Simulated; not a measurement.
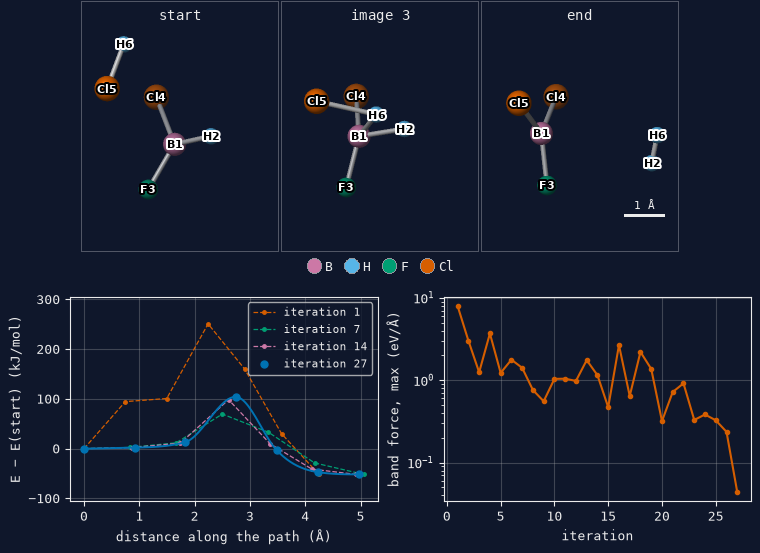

A nudged-elastic-band calculation for BH2Cl2F, made up at the start of BHClF and HCl. Images are numbered from 0 (start) to 6 (end). The plot follows the band through its iterations. A ball-and-stick model, seen from a free direction.

The calculation used RKS B3LYP-D4/cc-pVDZ. Set-up: 5 movable images; climbing image; force threshold 0.05 eV/Å; iteration limit 60; starting path through a guess of the saddle point.

How did the profile develop, and is the result final?

Answer. The result is final at these settings. The band converged in 27 iterations. The largest component of the band force went from 7.9 to 0.044 eV/Å. The climbing image converged on the top of the path. Its vibrational analysis gives one imaginary mode (941i cm⁻¹), as a transition state must have. The first iteration put the highest image at 250.8 kJ/mol. The highest point, image 3, lies 104.1 kJ/mol above the start and 155.8 kJ/mol above the end; the end is at −51.7 kJ/mol relative to the start.

Limits of the set-up: the start holds two separate molecules, 3.3 Å apart at their closest, whose relative position is a soft coordinate.

The run took 6 min on 1 thread of Arm Neoverse V2, on a shared host, peak memory 0.14 GiB.
